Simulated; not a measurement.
AlHSBr: molecular dynamics (part 1 of 5)

System: AlHSBr, multiplicity 2.
Method: UKS B3LYP-D4/def2-SVP.

It belongs to a series of runs on one base structure; here: dynamics from the highest image of the converged band. Figures and captions count atoms from 1; the log counts them from 0 in places.

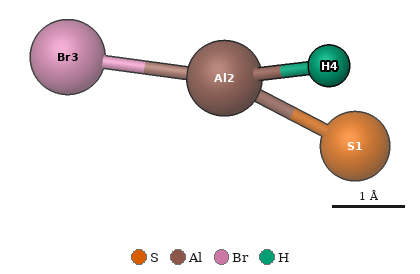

Fig. 1: The input geometry (ball-and-stick view, seen at an oblique angle; atoms are numbered from 1 in the order of the input). Sticks mark near contacts. Bond lengths as drawn: Al–Br 2.25 Å, Al–H 1.70 Å and Al–S 2.11 Å.

**Input**
```yaml
crystal:
  periodic: [false, false, false]
  atoms:
    - { symbol: S, position_ang: [0.215221, 1.289897, -1.2493] }
    - { symbol: Al, position_ang: [-0.010316, -0.260454, 0.165633] }
    - { symbol: Br, position_ang: [0.179829, -2.466338, 0.588035] }
    - { symbol: H, position_ang: [-0.329135, 1.376595, 0.47523] }
magnetization:
  spin_polarized: true
  initial_magnetization: 1
basis:
  gaussian: { orbitals: def2-SVP }
hamiltonian:
  xc: b3lyp
  dispersion: d4
md:
  timestep: 0.5
  n_steps: 200
  ensemble: nve
  temperature: 100.0
  initial_velocities: maxwell_boltzmann
  seed: 12056
```

Machine: 2 threads of Arm Neoverse V1, 24 GiB of memory available, shared host.

Command:
```bash
dft run input.yaml --threads 2 --pin off --max-ram 3072MiB --backend cpu --events-out ev --progress --plain --runs-dir out
```

**What the program printed**
```
Engine: dft, aarch64-unknown-linux-gnu
Functional definition: B3LYP
  parameter a0 = 0.2
  parameter ax = 0.72
  parameter ac = 0.81
  exchange = (1 - a0 - ax)*slater_x + ax*b88_x + a0*exact_x
  correlation = (1 - ac)*vwn_rpa_c + ac*lyp_c
725 factors; integrals over basis functions are off by at most 2.6e-4 eV
mean field evaluation 1: about -87482.0393 eV, gradient 1.3e1 eV
mean field evaluation 2: about -87478.1920 eV, gradient 2.7e1 eV
mean field evaluation 4: about -87483.3266 eV, gradient 1.3e0 eV
mean field evaluation 8: about -87483.3429 eV, gradient 7.8e-2 eV
mean field evaluation 16: about -87483.3430 eV, gradient 8.3e-5 eV
mean field -87483.34304012 eV, -3214.9535583846 hartree, gradient 2.3e-5 eV, S^2 0.754170; 0 other end points of the search recorded, 0 dependent functions left out
the calculation of the forces begins
reference -87483.34326183 eV, -3214.9535665323 hartree; 33, 32 occupied and 40, 41 virtual orbitals, 725 factors
md step     0: t =     0.00 fs  T =   100.0 K  F+E_penalty+E_count = -87483.49913431 eV  E_kin = 0.025852 eV  conserved = -87483.47328231 eV  (30 SCF iters)
these checks for a lower state are left out or cut short: starts, cluster_reference, orbital_swaps, neighbouring_geometries, increment
725 factors; integrals over basis functions are off by at most 2.6e-4 eV
mean field -87483.34294246 eV, -3214.9535547959 hartree, gradient 2.0e-5 eV, S^2 0.754180; 0 other end points of the search recorded, 0 dependent functions left out
the calculation of the forces begins
reference -87483.34316416 eV, -3214.9535629432 hartree; 33, 32 occupied and 40, 41 virtual orbitals, 725 factors
md step     1: t =     0.50 fs  T =    99.9 K  F+E_penalty+E_count = -87483.49911101 eV  E_kin = 0.025828 eV  conserved = -87483.47328252 eV  (27 SCF iters)
[... from here on the SCF iterations and repeated set-up lines of each step are left out, up to the last step ...]
md step     2: t =     1.00 fs  T =    99.4 K  F+E_penalty+E_count = -87483.49897672 eV  E_kin = 0.025695 eV  conserved = -87483.47328205 eV  (27 SCF iters)
md step     3: t =     1.50 fs  T =    98.5 K  F+E_penalty+E_count = -87483.49873960 eV  E_kin = 0.025459 eV  conserved = -87483.47328084 eV  (28 SCF iters)
md step     4: t =     2.00 fs  T =    97.2 K  F+E_penalty+E_count = -87483.49841857 eV  E_kin = 0.025140 eV  conserved = -87483.47327906 eV  (27 SCF iters)
md step     5: t =     2.50 fs  T =    95.8 K  F+E_penalty+E_count = -87483.49804179 eV  E_kin = 0.024765 eV  conserved = -87483.47327685 eV  (27 SCF iters)
md step     6: t =     3.00 fs  T =    94.3 K  F+E_penalty+E_count = -87483.49764497 eV  E_kin = 0.024371 eV  conserved = -87483.47327421 eV  (27 SCF iters)
md step     7: t =     3.50 fs  T =    92.8 K  F+E_penalty+E_count = -87483.49727005 eV  E_kin = 0.023999 eV  conserved = -87483.47327129 eV  (27 SCF iters)
md step     8: t =     4.00 fs  T =    91.7 K  F+E_penalty+E_count = -87483.49696363 eV  E_kin = 0.023695 eV  conserved = -87483.47326821 eV  (27 SCF iters)
md step     9: t =     4.50 fs  T =    90.9 K  F+E_penalty+E_count = -87483.49677566 eV  E_kin = 0.023511 eV  conserved = -87483.47326488 eV  (28 SCF iters)
md step    10: t =     5.00 fs  T =    90.9 K  F+E_penalty+E_count = -87483.49675930 eV  E_kin = 0.023498 eV  conserved = -87483.47326134 eV  (28 SCF iters)
md step    11: t =     5.50 fs  T =    91.7 K  F+E_penalty+E_count = -87483.49697103 eV  E_kin = 0.023714 eV  conserved = -87483.47325751 eV  (29 SCF iters)
md step    12: t =     6.00 fs  T =    93.7 K  F+E_penalty+E_count = -87483.49747205 eV  E_kin = 0.024219 eV  conserved = -87483.47325333 eV  (29 SCF iters)
md step    13: t =     6.50 fs  T =    97.0 K  F+E_penalty+E_count = -87483.49833043 eV  E_kin = 0.025082 eV  conserved = -87483.47324839 eV  (28 SCF iters)
md step    14: t =     7.00 fs  T =   102.1 K  F+E_penalty+E_count = -87483.49962563 eV  E_kin = 0.026383 eV  conserved = -87483.47324234 eV  (28 SCF iters)
md step    15: t =     7.50 fs  T =   109.2 K  F+E_penalty+E_count = -87483.50145408 eV  E_kin = 0.028219 eV  conserved = -87483.47323471 eV  (28 SCF iters)
md step    16: t =     8.00 fs  T =   118.8 K  F+E_penalty+E_count = -87483.50393709 eV  E_kin = 0.030712 eV  conserved = -87483.47322487 eV  (28 SCF iters)
md step    17: t =     8.50 fs  T =   131.6 K  F+E_penalty+E_count = -87483.50723119 eV  E_kin = 0.034019 eV  conserved = -87483.47321190 eV  (28 SCF iters)
md step    18: t =     9.00 fs  T =   148.3 K  F+E_penalty+E_count = -87483.51154182 eV  E_kin = 0.038347 eV  conserved = -87483.47319495 eV  (29 SCF iters)
md step    19: t =     9.50 fs  T =   170.1 K  F+E_penalty+E_count = -87483.51713932 eV  E_kin = 0.043967 eV  conserved = -87483.47317272 eV  (29 SCF iters)
md step    20: t =    10.00 fs  T =   198.2 K  F+E_penalty+E_count = -87483.52437910 eV  E_kin = 0.051235 eV  conserved = -87483.47314387 eV  (29 SCF iters)
md step    21: t =    10.50 fs  T =   234.5 K  F+E_penalty+E_count = -87483.53372414 eV  E_kin = 0.060617 eV  conserved = -87483.47310700 eV  (31 SCF iters)
md step    22: t =    11.00 fs  T =   281.2 K  F+E_penalty+E_count = -87483.54576867 eV  E_kin = 0.072708 eV  conserved = -87483.47306111 eV  (29 SCF iters)
md step    23: t =    11.50 fs  T =   341.4 K  F+E_penalty+E_count = -87483.56125857 eV  E_kin = 0.088253 eV  conserved = -87483.47300582 eV  (30 SCF iters)
md step    24: t =    12.00 fs  T =   418.4 K  F+E_penalty+E_count = -87483.58110164 eV  E_kin = 0.108158 eV  conserved = -87483.47294350 eV  (30 SCF iters, 3 dispersion substeps)
md step    25: t =    12.50 fs  T =   516.3 K  F+E_penalty+E_count = -87483.60634785 eV  E_kin = 0.133469 eV  conserved = -87483.47287909 eV  (30 SCF iters, 3 dispersion substeps)
md step    26: t =    13.00 fs  T =   639.4 K  F+E_penalty+E_count = -87483.63812052 eV  E_kin = 0.165295 eV  conserved = -87483.47282530 eV  (30 SCF iters, 3 dispersion substeps)
md step    27: t =    13.50 fs  T =   791.6 K  F+E_penalty+E_count = -87483.67745084 eV  E_kin = 0.204646 eV  conserved = -87483.47280482 eV  (30 SCF iters, 3 dispersion substeps)
md step    28: t =    14.00 fs  T =   975.2 K  F+E_penalty+E_count = -87483.72497170 eV  E_kin = 0.252118 eV  conserved = -87483.47285357 eV  (29 SCF iters, 3 dispersion substeps)
md step    29: t =    14.50 fs  T =  1189.1 K  F+E_penalty+E_count = -87483.78043198 eV  E_kin = 0.307413 eV  conserved = -87483.47301891 eV  (29 SCF iters, 3 dispersion substeps)
md step    30: t =    15.00 fs  T =  1426.2 K  F+E_penalty+E_count = -87483.84206028 eV  E_kin = 0.368711 eV  conserved = -87483.47334890 eV  (29 SCF iters, 3 dispersion substeps)
md step    31: t =    15.50 fs  T =  1671.4 K  F+E_penalty+E_count = -87483.90594923 eV  E_kin = 0.432086 eV  conserved = -87483.47386315 eV  (29 SCF iters, 3 dispersion substeps)
md step    32: t =    16.00 fs  T =  1900.7 K  F+E_penalty+E_count = -87483.96587292 eV  E_kin = 0.491365 eV  conserved = -87483.47450795 eV  (28 SCF iters, 3 dispersion substeps)
md step    33: t =    16.50 fs  T =  2085.1 K  F+E_penalty+E_count = -87484.01415450 eV  E_kin = 0.539045 eV  conserved = -87483.47510920 eV  (28 SCF iters, 3 dispersion substeps)
md step    34: t =    17.00 fs  T =  2199.9 K  F+E_penalty+E_count = -87484.04408164 eV  E_kin = 0.568711 eV  conserved = -87483.47537035 eV  (28 SCF iters, 3 dispersion substeps)
md step    35: t =    17.50 fs  T =  2238.3 K  F+E_penalty+E_count = -87484.05363375 eV  E_kin = 0.578655 eV  conserved = -87483.47497853 eV  (27 SCF iters, 3 dispersion substeps)
md step    36: t =    18.00 fs  T =  2226.1 K  F+E_penalty+E_count = -87484.04935651 eV  E_kin = 0.575499 eV  conserved = -87483.47385743 eV  (27 SCF iters, 3 dispersion substeps)
md step    37: t =    18.50 fs  T =  2225.7 K  F+E_penalty+E_count = -87484.04785058 eV  E_kin = 0.575398 eV  conserved = -87483.47245255 eV  (27 SCF iters, 3 dispersion substeps)
md step    38: t =    19.00 fs  T =  2314.2 K  F+E_penalty+E_count = -87484.06991609 eV  E_kin = 0.598259 eV  conserved = -87483.47165681 eV  (27 SCF iters, 3 dispersion substeps)
md step    39: t =    19.50 fs  T =  2534.7 K  F+E_penalty+E_count = -87484.12741511 eV  E_kin = 0.655281 eV  conserved = -87483.47213427 eV  (27 SCF iters, 3 dispersion substeps)
md step    40: t =    20.00 fs  T =  2862.0 K  F+E_penalty+E_count = -87484.21356755 eV  E_kin = 0.739884 eV  conserved = -87483.47368384 eV  (27 SCF iters, 3 dispersion substeps)
md step    41: t =    20.50 fs  T =  3212.1 K  F+E_penalty+E_count = -87484.30580475 eV  E_kin = 0.830386 eV  conserved = -87483.47541897 eV  (27 SCF iters, 3 dispersion substeps)
md step    42: t =    21.00 fs  T =  3488.5 K  F+E_penalty+E_count = -87484.37836923 eV  E_kin = 0.901840 eV  conserved = -87483.47652913 eV  (27 SCF iters, 3 dispersion substeps)
md step    43: t =    21.50 fs  T =  3626.1 K  F+E_penalty+E_count = -87484.41417645 eV  E_kin = 0.937419 eV  conserved = -87483.47675742 eV  (28 SCF iters, 3 dispersion substeps)
md step    44: t =    22.00 fs  T =  3607.8 K  F+E_penalty+E_count = -87484.40900530 eV  E_kin = 0.932695 eV  conserved = -87483.47631010 eV  (27 SCF iters, 3 dispersion substeps)
md step    45: t =    22.50 fs  T =  3455.6 K  F+E_penalty+E_count = -87484.36889012 eV  E_kin = 0.893353 eV  conserved = -87483.47553699 eV  (28 SCF iters, 3 dispersion substeps)
md step    46: t =    23.00 fs  T =  3212.1 K  F+E_penalty+E_count = -87484.30512007 eV  E_kin = 0.830404 eV  conserved = -87483.47471647 eV  (28 SCF iters, 3 dispersion substeps)
md step    47: t =    23.50 fs  T =  2924.5 K  F+E_penalty+E_count = -87484.23005097 eV  E_kin = 0.756048 eV  conserved = -87483.47400251 eV  (28 SCF iters, 3 dispersion substeps)
md step    48: t =    24.00 fs  T =  2635.1 K  F+E_penalty+E_count = -87484.15467693 eV  E_kin = 0.681228 eV  conserved = -87483.47344899 eV  (28 SCF iters, 3 dispersion substeps)
md step    49: t =    24.50 fs  T =  2377.5 K  F+E_penalty+E_count = -87484.08767472 eV  E_kin = 0.614619 eV  conserved = -87483.47305594 eV  (28 SCF iters, 3 dispersion substeps)
md step    50: t =    25.00 fs  T =  2175.9 K  F+E_penalty+E_count = -87484.03530546 eV  E_kin = 0.562505 eV  conserved = -87483.47280065 eV  (29 SCF iters, 3 dispersion substeps)
md step    51: t =    25.50 fs  T =  2046.4 K  F+E_penalty+E_count = -87484.00168667 eV  E_kin = 0.529028 eV  conserved = -87483.47265846 eV  (29 SCF iters, 3 dispersion substeps)
md step    52: t =    26.00 fs  T =  1998.0 K  F+E_penalty+E_count = -87483.98912601 eV  E_kin = 0.516513 eV  conserved = -87483.47261261 eV  (29 SCF iters, 3 dispersion substeps)
md step    53: t =    26.50 fs  T =  2033.5 K  F+E_penalty+E_count = -87483.99835570 eV  E_kin = 0.525696 eV  conserved = -87483.47265939 eV  (30 SCF iters, 3 dispersion substeps)
md step    54: t =    27.00 fs  T =  2149.8 K  F+E_penalty+E_count = -87484.02858609 eV  E_kin = 0.555777 eV  conserved = -87483.47280945 eV  (30 SCF iters, 3 dispersion substeps)
md step    55: t =    27.50 fs  T =  2337.4 K  F+E_penalty+E_count = -87484.07735089 eV  E_kin = 0.604263 eV  conserved = -87483.47308750 eV  (30 SCF iters, 3 dispersion substeps)
md step    56: t =    28.00 fs  T =  2578.6 K  F+E_penalty+E_count = -87484.14015693 eV  E_kin = 0.666628 eV  conserved = -87483.47352923 eV  (30 SCF iters, 3 dispersion substeps)
md step    57: t =    28.50 fs  T =  2846.4 K  F+E_penalty+E_count = -87484.21000967 eV  E_kin = 0.735840 eV  conserved = -87483.47416933 eV  (29 SCF iters, 3 dispersion substeps)
md step    58: t =    29.00 fs  T =  3102.2 K  F+E_penalty+E_count = -87484.27700730 eV  E_kin = 0.801991 eV  conserved = -87483.47501580 eV  (29 SCF iters, 3 dispersion substeps)
md step    59: t =    29.50 fs  T =  3297.3 K  F+E_penalty+E_count = -87484.32841562 eV  E_kin = 0.852416 eV  conserved = -87483.47599968 eV  (28 SCF iters, 3 dispersion substeps)
md step    60: t =    30.00 fs  T =  3377.2 K  F+E_penalty+E_count = -87484.34997353 eV  E_kin = 0.873067 eV  conserved = -87483.47690621 eV  (28 SCF iters, 3 dispersion substeps)
md step    61: t =    30.50 fs  T =  3296.0 K  F+E_penalty+E_count = -87484.32940192 eV  E_kin = 0.852077 eV  conserved = -87483.47732491 eV  (28 SCF iters, 3 dispersion substeps)
md step    62: t =    31.00 fs  T =  3039.9 K  F+E_penalty+E_count = -87484.26262889 eV  E_kin = 0.785887 eV  conserved = -87483.47674166 eV  (28 SCF iters, 3 dispersion substeps)
md step    63: t =    31.50 fs  T =  2654.1 K  F+E_penalty+E_count = -87484.16103705 eV  E_kin = 0.686126 eV  conserved = -87483.47491129 eV  (28 SCF iters, 3 dispersion substeps)
md step    64: t =    32.00 fs  T =  2250.3 K  F+E_penalty+E_count = -87484.05413346 eV  E_kin = 0.581743 eV  conserved = -87483.47239076 eV  (28 SCF iters, 3 dispersion substeps)
md step    65: t =    32.50 fs  T =  1972.3 K  F+E_penalty+E_count = -87483.98045359 eV  E_kin = 0.509876 eV  conserved = -87483.47057758 eV  (28 SCF iters, 3 dispersion substeps)
md step    66: t =    33.00 fs  T =  1920.2 K  F+E_penalty+E_count = -87483.96709946 eV  E_kin = 0.496404 eV  conserved = -87483.47069516 eV  (28 SCF iters, 3 dispersion substeps)
md step    67: t =    33.50 fs  T =  2088.0 K  F+E_penalty+E_count = -87484.01238215 eV  E_kin = 0.539788 eV  conserved = -87483.47259438 eV  (28 SCF iters, 3 dispersion substeps)
md step    68: t =    34.00 fs  T =  2370.7 K  F+E_penalty+E_count = -87484.08778412 eV  E_kin = 0.612861 eV  conserved = -87483.47492284 eV  (28 SCF iters, 3 dispersion substeps)
md step    69: t =    34.50 fs  T =  2632.9 K  F+E_penalty+E_count = -87484.15708800 eV  E_kin = 0.680667 eV  conserved = -87483.47642092 eV  (28 SCF iters, 3 dispersion substeps)
md step    70: t =    35.00 fs  T =  2778.8 K  F+E_penalty+E_count = -87484.19510921 eV  E_kin = 0.718383 eV  conserved = -87483.47672574 eV  (29 SCF iters, 3 dispersion substeps)
md step    71: t =    35.50 fs  T =  2777.3 K  F+E_penalty+E_count = -87484.19416468 eV  E_kin = 0.717997 eV  conserved = -87483.47616757 eV  (28 SCF iters, 3 dispersion substeps)
md step    72: t =    36.00 fs  T =  2649.3 K  F+E_penalty+E_count = -87484.16014350 eV  E_kin = 0.684898 eV  conserved = -87483.47524503 eV  (28 SCF iters, 3 dispersion substeps)
md step    73: t =    36.50 fs  T =  2441.2 K  F+E_penalty+E_count = -87484.10541239 eV  E_kin = 0.631096 eV  conserved = -87483.47431666 eV  (30 SCF iters, 3 dispersion substeps)
md step    74: t =    37.00 fs  T =  2203.8 K  F+E_penalty+E_count = -87484.04329263 eV  E_kin = 0.569739 eV  conserved = -87483.47355376 eV  (30 SCF iters, 3 dispersion substeps)
md step    75: t =    37.50 fs  T =  1981.2 K  F+E_penalty+E_count = -87483.98517278 eV  E_kin = 0.512173 eV  conserved = -87483.47300021 eV  (31 SCF iters, 3 dispersion substeps)
md step    76: t =    38.00 fs  T =  1806.2 K  F+E_penalty+E_count = -87483.93956537 eV  E_kin = 0.466928 eV  conserved = -87483.47263758 eV  (30 SCF iters, 3 dispersion substeps)
md step    77: t =    38.50 fs  T =  1701.0 K  F+E_penalty+E_count = -87483.91217032 eV  E_kin = 0.439737 eV  conserved = -87483.47243300 eV  (32 SCF iters, 3 dispersion substeps)
md step    78: t =    39.00 fs  T =  1678.4 K  F+E_penalty+E_count = -87483.90626129 eV  E_kin = 0.433903 eV  conserved = -87483.47235849 eV  (28 SCF iters, 3 dispersion substeps)
md step    79: t =    39.50 fs  T =  1743.2 K  F+E_penalty+E_count = -87483.92304225 eV  E_kin = 0.450640 eV  conserved = -87483.47240220 eV  (27 SCF iters, 3 dispersion substeps)
md step    80: t =    40.00 fs  T =  1892.4 K  F+E_penalty+E_count = -87483.96180507 eV  E_kin = 0.489234 eV  conserved = -87483.47257074 eV  (27 SCF iters, 3 dispersion substeps)
md step    81: t =    40.50 fs  T =  2115.7 K  F+E_penalty+E_count = -87484.01984202 eV  E_kin = 0.546954 eV  conserved = -87483.47288789 eV  (30 SCF iters, 3 dispersion substeps)
md step    82: t =    41.00 fs  T =  2393.4 K  F+E_penalty+E_count = -87484.09213807 eV  E_kin = 0.618752 eV  conserved = -87483.47338642 eV  (30 SCF iters, 3 dispersion substeps)
md step    83: t =    41.50 fs  T =  2695.6 K  F+E_penalty+E_count = -87484.17096727 eV  E_kin = 0.696873 eV  conserved = -87483.47409388 eV  (30 SCF iters, 3 dispersion substeps)
md step    84: t =    42.00 fs  T =  2981.1 K  F+E_penalty+E_count = -87484.24566318 eV  E_kin = 0.770669 eV  conserved = -87483.47499436 eV  (28 SCF iters, 3 dispersion substeps)
md step    85: t =    42.50 fs  T =  3199.6 K  F+E_penalty+E_count = -87484.30312103 eV  E_kin = 0.827150 eV  conserved = -87483.47597105 eV  (29 SCF iters, 3 dispersion substeps)
md step    86: t =    43.00 fs  T =  3300.1 K  F+E_penalty+E_count = -87484.32988631 eV  E_kin = 0.853150 eV  conserved = -87483.47673651 eV  (28 SCF iters, 3 dispersion substeps)
md step    87: t =    43.50 fs  T =  3248.9 K  F+E_penalty+E_count = -87484.31672256 eV  E_kin = 0.839897 eV  conserved = -87483.47682517 eV  (28 SCF iters, 3 dispersion substeps)
md step    88: t =    44.00 fs  T =  3054.6 K  F+E_penalty+E_count = -87484.26547090 eV  E_kin = 0.789683 eV  conserved = -87483.47578805 eV  (28 SCF iters, 3 dispersion substeps)
md step    89: t =    44.50 fs  T =  2790.1 K  F+E_penalty+E_count = -87484.19497715 eV  E_kin = 0.721309 eV  conserved = -87483.47366858 eV  (28 SCF iters, 3 dispersion substeps)
md step    90: t =    45.00 fs  T =  2583.3 K  F+E_penalty+E_count = -87484.13925175 eV  E_kin = 0.667833 eV  conserved = -87483.47141848 eV  (28 SCF iters, 3 dispersion substeps)
md step    91: t =    45.50 fs  T =  2561.6 K  F+E_penalty+E_count = -87484.13272352 eV  E_kin = 0.662216 eV  conserved = -87483.47050734 eV  (28 SCF iters, 3 dispersion substeps)
md step    92: t =    46.00 fs  T =  2775.0 K  F+E_penalty+E_count = -87484.18902840 eV  E_kin = 0.717380 eV  conserved = -87483.47164803 eV  (28 SCF iters, 3 dispersion substeps)
md step    93: t =    46.50 fs  T =  3160.2 K  F+E_penalty+E_count = -87484.29103485 eV  E_kin = 0.816984 eV  conserved = -87483.47405133 eV  (28 SCF iters, 3 dispersion substeps)
md step    94: t =    47.00 fs  T =  3581.2 K  F+E_penalty+E_count = -87484.40203896 eV  E_kin = 0.925807 eV  conserved = -87483.47623178 eV  (29 SCF iters, 3 dispersion substeps)
md step    95: t =    47.50 fs  T =  3906.8 K  F+E_penalty+E_count = -87484.48726562 eV  E_kin = 1.009995 eV  conserved = -87483.47727105 eV  (28 SCF iters, 3 dispersion substeps)
md step    96: t =    48.00 fs  T =  4065.2 K  F+E_penalty+E_count = -87484.52809146 eV  E_kin = 1.050928 eV  conserved = -87483.47716376 eV  (29 SCF iters, 3 dispersion substeps)
md step    97: t =    48.50 fs  T =  4049.4 K  F+E_penalty+E_count = -87484.52324000 eV  E_kin = 1.046861 eV  conserved = -87483.47637887 eV  (29 SCF iters, 3 dispersion substeps)
md step    98: t =    49.00 fs  T =  3895.7 K  F+E_penalty+E_count = -87484.48249150 eV  E_kin = 1.007106 eV  conserved = -87483.47538530 eV  (28 SCF iters, 3 dispersion substeps)
md step    99: t =    49.50 fs  T =  3656.5 K  F+E_penalty+E_count = -87484.41973944 eV  E_kin = 0.945272 eV  conserved = -87483.47446788 eV  (29 SCF iters, 3 dispersion substeps)
md step   100: t =    50.00 fs  T =  3383.6 K  F+E_penalty+E_count = -87484.34845864 eV  E_kin = 0.874716 eV  conserved = -87483.47374223 eV  (29 SCF iters, 3 dispersion substeps)
md step   101: t =    50.50 fs  T =  3119.4 K  F+E_penalty+E_count = -87484.27966019 eV  E_kin = 0.806437 eV  conserved = -87483.47322269 eV  (29 SCF iters, 3 dispersion substeps)
md step   102: t =    51.00 fs  T =  2895.5 K  F+E_penalty+E_count = -87484.22142376 eV  E_kin = 0.748541 eV  conserved = -87483.47288251 eV  (29 SCF iters, 3 dispersion substeps)
md step   103: t =    51.50 fs  T =  2732.7 K  F+E_penalty+E_count = -87484.17914676 eV  E_kin = 0.706460 eV  conserved = -87483.47268659 eV  (29 SCF iters, 3 dispersion substeps)
md step   104: t =    52.00 fs  T =  2643.4 K  F+E_penalty+E_count = -87484.15598490 eV  E_kin = 0.683377 eV  conserved = -87483.47260755 eV  (30 SCF iters, 3 dispersion substeps)
md step   105: t =    52.50 fs  T =  2632.6 K  F+E_penalty+E_count = -87484.15322043 eV  E_kin = 0.680588 eV  conserved = -87483.47263240 eV  (31 SCF iters, 3 dispersion substeps)
md step   106: t =    53.00 fs  T =  2698.8 K  F+E_penalty+E_count = -87484.17044798 eV  E_kin = 0.697685 eV  conserved = -87483.47276327 eV  (29 SCF iters, 3 dispersion substeps)
md step   107: t =    53.50 fs  T =  2833.6 K  F+E_penalty+E_count = -87484.20554718 eV  E_kin = 0.732531 eV  conserved = -87483.47301630 eV  (29 SCF iters, 3 dispersion substeps)
```

Time and hardware: the B3LYP-D4/def2-SVP dynamics run behind this (4 atoms in its input) took 7.5 min (wall time) on 2 threads of Arm Neoverse V1. The machine was shared, and the program was a development build.
